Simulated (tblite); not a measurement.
# TiH2IO2F (SMILES [OH][Ti]([OH])([F])[I]): IPEA1-xTB (ALPB phenol)

Aim: the energy change on altering one bond length of TiH2IO2F at IPEA1-xTB (ALPB phenol), from 2 runs. Input form: a Python script.

The results are computed with tblite 0.8.0.

7 further runs of the same task are left out: 1 that didn't finish, 6 set aside as unsound or not needed.

**1. The molecule**

The species is TiH2IO2F (7 atoms), meant as a singlet with charge 0. SMILES: `[OH][Ti]([OH])([F])[I]`. The shape comes from a force field and isn't a relaxed structure. This is one conformer, not always the lowest.

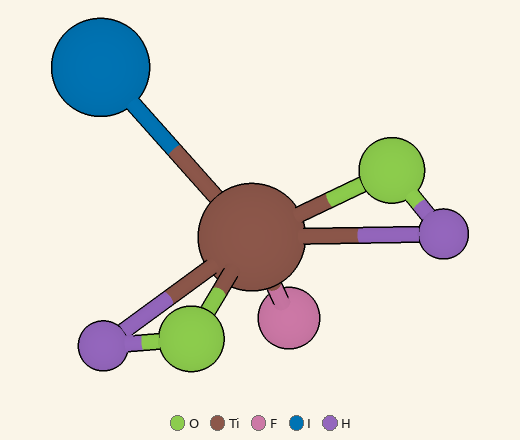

The structure, seen from a chosen angle (oxygen green, titanium brown, fluorine pink, iodine blue, hydrogen purple).

**2. Energy and gradient at IPEA1-xTB (ALPB phenol)**

File run.py:

```python
"""IPEA1-xTB energy and gradient"""
import json
import numpy as np
from tblite.interface import Calculator

symbols = ["O", "Ti", "O", "F", "I", "H", "H"]
numbers = np.array([8, 22, 8, 9, 53, 1, 1])
positions = np.array([
    [-1.128000, 0.072400, 1.266600],
    [0.023800, -0.026000, -0.293300],
    [1.819200, -0.404200, 0.316300],
    [-0.494200, -1.432300, -1.443400],
    [0.014300, 2.313600, -1.684700],
    [-1.960600, 0.632700, 0.912300],
    [1.786700, -1.224200, 0.880500],
]) / 0.529177210903  # angstrom to bohr

tb = Calculator("IPEA1-xTB", numbers, positions, charge=0, uhf=0)
tb.set("verbosity", 0)
tb.add("alpb-solvation", "phenol")
result = tb.singlepoint()

print(f"E(total): {result.get('energy') * 627.5095:.8f} kcal/mol")
eps = np.atleast_2d(result.get("orbital-energies")) * 27.211386
occ = np.atleast_2d(result.get("orbital-occupations"))
filled = occ.sum(axis=0) if eps.shape[0] == 1 else occ[0]
homo = np.nonzero(filled > 0.5)[0].max()
print(f"HOMO {eps[0, homo]:.4f} eV")
if homo + 1 < eps.shape[1]:
    print(f"LUMO {eps[0, homo + 1]:.4f} eV, gap {eps[0, homo + 1] - eps[0, homo]:.4f} eV")
mu = result.get("dipole") * 2.541746
print(f"Dipole moment: {np.linalg.norm(mu):.4f} D, components " + " ".join(f"{c:.4f}" for c in mu))
q = result.get("charges")
g = result.get("gradient")
print("atom     charge      dE/dx        dE/dy        dE/dz   (Eh/bohr)")
for i, s in enumerate(symbols):
    print(f"{s:<2}{i + 1:<3} {q[i]:9.4f} {g[i, 0]:12.7f} {g[i, 1]:12.7f} {g[i, 2]:12.7f}")
print(f"gradient norm {np.linalg.norm(g):.6f} Eh/bohr")
out = {k: np.asarray(result.get(k)).tolist() for k in ("energy", "gradient", "charges", "dipole", "orbital-energies", "orbital-occupations")}
out.update(symbols=symbols, positions=(positions * 0.529177210903).tolist())
json.dump(out, open("results.json", "w"))
```

Launch:

```sh
$ python run.py
```

Log:

```text
E(total): -13293.09219899 kcal/mol
HOMO -12.5863 eV
LUMO -8.5610 eV, gap 4.0253 eV
Dipole moment: 2.4526 D, components -1.1431 1.4840 1.5831
atom     charge      dE/dx        dE/dy        dE/dz   (Eh/bohr)
O 1     -0.3791    0.0215147   -0.0347621    0.0796584
Ti2      0.5674   -0.0182067   -0.0204143   -0.0248325
O 3     -0.3814    0.0643090    0.0144287    0.0047620
F 4     -0.3864   -0.0081592   -0.0209115   -0.0188502
I 5      0.0675    0.0018773    0.0434187   -0.0244416
H 6      0.2578   -0.0558885    0.0387706   -0.0287774
H 7      0.2542   -0.0054467   -0.0205301    0.0124813
gradient norm 0.152168 Eh/bohr
```

It took 0.12 s on 1 thread of Arm Neoverse V2, shared host.

**3. The distorted shape, same level**

File xtb_job.py:

```python
# IPEA1-xTB energy and gradient
import json
import numpy as np
from tblite.interface import Calculator

symbols = ["O", "Ti", "O", "F", "I", "H", "H"]
numbers = np.array([8, 22, 8, 9, 53, 1, 1])
positions = np.array([
    [-1.128000, 0.072400, 1.266600],
    [0.023800, -0.026000, -0.293300],
    [1.819200, -0.404200, 0.316300],
    [-0.494200, -1.432300, -1.443400],
    [0.013351, 2.547296, -1.823683],
    [-1.960600, 0.632700, 0.912300],
    [1.786700, -1.224200, 0.880500],
]) / 0.5291772  # angstrom to bohr

calculator = Calculator("IPEA1-xTB", numbers, positions, charge=0, uhf=0)
calculator.set("verbosity", 0)
calculator.add("alpb-solvation", "phenol")
wfn = calculator.singlepoint()

print(f"total energy: {wfn.get('energy') * 27.211386:.8f} eV")
eps = np.atleast_2d(wfn.get("orbital-energies")) * 27.211386
occ = np.atleast_2d(wfn.get("orbital-occupations"))
filled = occ.sum(axis=0) if eps.shape[0] == 1 else occ[0]
homo = np.nonzero(filled > 0.5)[0].max()
print(f"HOMO {eps[0, homo]:.4f} eV")
if homo + 1 < eps.shape[1]:
    print(f"LUMO {eps[0, homo + 1]:.4f} eV, gap {eps[0, homo + 1] - eps[0, homo]:.4f} eV")
mu = wfn.get("dipole") * 2.541746
print(f"Dipole moment: {np.linalg.norm(mu):.4f} D, components " + " ".join(f"{c:.4f}" for c in mu))
q = wfn.get("charges")
g = wfn.get("gradient")
print("atom     charge      dE/dx        dE/dy        dE/dz   (Eh/bohr)")
for i, s in enumerate(symbols):
    print(f"{s:<2}{i + 1:<3} {q[i]:9.4f} {g[i, 0]:12.7f} {g[i, 1]:12.7f} {g[i, 2]:12.7f}")
print(f"gradient norm {np.linalg.norm(g):.6f} Eh/bohr")
out = {k: np.asarray(wfn.get(k)).tolist() for k in ("energy", "gradient", "charges", "dipole", "orbital-energies", "orbital-occupations")}
out.update(symbols=symbols, positions=(positions * 0.529177210903).tolist())
json.dump(out, open("results.json", "w"))
```

Launch:

```sh
$ python xtb_job.py
```

Log:

```text
total energy: -575.62264370 eV
HOMO -12.0692 eV
LUMO -8.8101 eV, gap 3.2591 eV
Dipole moment: 2.4089 D, components -1.1259 0.9814 1.8900
atom     charge      dE/dx        dE/dy        dE/dz   (Eh/bohr)
O 1     -0.3737    0.0200965   -0.0344171    0.0795006
Ti2      0.5915   -0.0179729   -0.0307626   -0.0186679
O 3     -0.3745    0.0660676    0.0146440    0.0049637
F 4     -0.3785   -0.0084348   -0.0222724   -0.0191784
I 5      0.0184    0.0016255    0.0551372   -0.0315261
H 6      0.2601   -0.0555631    0.0386136   -0.0277317
H 7      0.2568   -0.0058189   -0.0209427    0.0126397
gradient norm 0.158372 Eh/bohr
```

It took 0.12 s on 1 thread of Arm Neoverse V2, shared host.

**4. Outcome**

Level: IPEA1-xTB (ALPB phenol).

| quantity | value |
| --- | --- |
| first shape: total energy | -21.18389 Eh |
| first shape: dipole moment | 2.45 D |
| first shape: HOMO energy | -12.59 eV |
| first shape: LUMO energy | -8.56 eV |
| first shape: HOMO–LUMO gap | 4.03 eV |
| first shape: largest force on an atom | 4.604 eV/Å |
| distorted shape: total energy | -21.15374 Eh |
| distorted shape: dipole moment | 2.41 D |
| distorted shape: HOMO energy | -12.07 eV |
| distorted shape: LUMO energy | -8.81 eV |
| distorted shape: HOMO–LUMO gap | 3.26 eV |
| distorted shape: largest force on an atom | 4.573 eV/Å |
| energy change with the Ti2–I5 bond stretched from 2.722 to 2.994 Å | 0.820 eV |

With the Ti2–I5 bond stretched from 2.722 to 2.994 Å the energy rises by 0.82 eV (18.9 kcal/mol). The first shape isn't relaxed at this level, so the change isn't measured from a minimum. The largest force (first shape) is 4.60 eV/Å: the shape isn't a stationary point for this species at this level. Mulliken charges (first shape) run from -0.39 on F4 to +0.57 on Ti2.
